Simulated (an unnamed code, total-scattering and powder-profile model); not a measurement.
# What does this PDF say?

The sample is crystalline Si2Ni2Bi. Simulated PDF in the usual small-box form: Gaussian pair peaks weighted by bi bj/⟨b⟩² (atomic numbers for X-rays), the baseline −4πρ₀r, resolution damping and a Fourier cut at Qmax. Settings: X-ray weights (bi = Z), Uiso Bi 0.0044, Ni 0.0073, Si 0.0082 Å², Qmax 25 Å⁻¹, Qdamp 0.03 Å⁻¹, Qbroad 0 Å⁻¹, δ₂ 2 Å², r up to 12.0 Å.

r in Å, G in Å⁻²: 1.00 -0.8, 1.20 -1.0, 1.40 -1.2, 1.60 -1.3, 1.80 -1.5, 2.00 -1.6, 2.20 -0.8, 2.40 -0.5, 2.60 -2.1, 2.80 -0.8, 3.00 6.5, 3.20 5.0, 3.40 -1.9, 3.60 -2.3, 3.80 -2.8, 4.00 3.6, 4.20 -1.5, 4.40 -3.2, 4.60 -1.8, 4.80 -2.6, 5.00 3.2, 5.20 2.3, 5.40 3.9, 5.60 4.0, 5.80 -0.4, 6.00 -3.5, 6.20 -2.0, 6.40 1.9, 6.60 0.8, 6.80 -3.9, 7.00 -4.3, 7.20 -1.4, 7.40 0.0, 7.60 0.8, 7.80 2.4, 8.00 6.1, 8.20 -0.7, 8.40 1.5, 8.60 2.5, 8.80 -2.2, 9.00 -0.4, 9.20 -2.6, 9.40 -2.3, 9.60 -3.4, 9.80 -0.9, 10.00 -1.7, 10.20 8.4, 10.40 4.1, 10.60 -5.5, 10.80 -0.7, 11.00 3.7, 11.20 1.3, 11.40 1.1, 11.60 -5.9, 11.80 -3.1, 12.00 -4.5

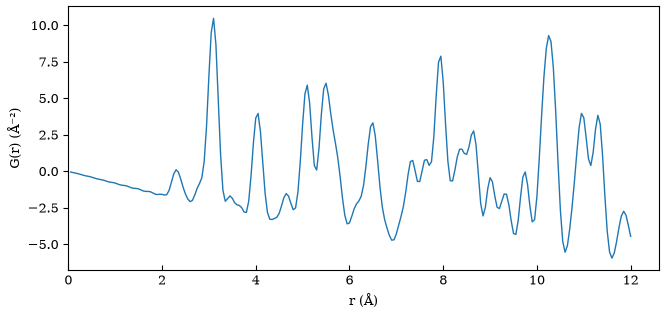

**Question.** Assign the peaks at low r and give the coordination.

| maximum (Å) | G (Å⁻²) | heaviest pairs near it |
| --- | --- | --- |
| 2.31 | 0.1 | Ni–Si 2.315 Å, 4 per Ni on average |
| 3.09 | 10.5 | Bi–Ni 3.094 Å, 8 per Bi on average; Bi–Si 3.096 Å, 8 per Bi on average |
| 4.03 | 4.0 | Bi–Bi 4.032 Å, 4 per Bi on average; Ni–Ni 4.032 Å, 4 per Ni on average; Ni–Si 4.086 Å, 4 per Ni on average |

Weights bi bj/⟨b⟩² an atom pair: Bi–Bi 6.18, Bi–Ni 2.08, Bi–Si 1.04, Ni–Ni 0.70, Ni–Si 0.35, Si–Si 0.18.

Further pairs under 3.3 Å, not among the heaviest above: Si–Si 2.416 Å, 1 per Si; Ni–Ni 2.851 Å, 4 per Ni.

Below the shortest distance G follows −4πρ₀r with ρ₀ = 0.0655 Å⁻³, a slope of -0.824 Å⁻³. The cut at Qmax adds ripples of period 2π/Qmax = 0.25 Å.

The structure:

Space group I4/mmm (no. 139), a = 4.0320 Å, c = 9.3856 Å.

| site | atom | x | y | z |
| --- | --- | --- | --- | --- |
| 2a | Bi | 0 | 0 | 0 |
| 4d | Ni | 1/2 | 0 | 1/4 |
| 4e | Si | 1/2 | 1/2 | 0.1287 |

A made-up structure: cell and coordinates come from a PBEsol relaxation of a made-up starting structure.

Run time: 48 s on 4 threads of Intel Xeon Platinum 8488C (Sapphire Rapids), shared host (unnamed code, cell relaxation, PBEsol, spin-polarised, Si2Ni2Bi, 5 atoms, k-mesh 10×10×10, cutoff 420 eV).

[A formula made up here can match a known compound.]
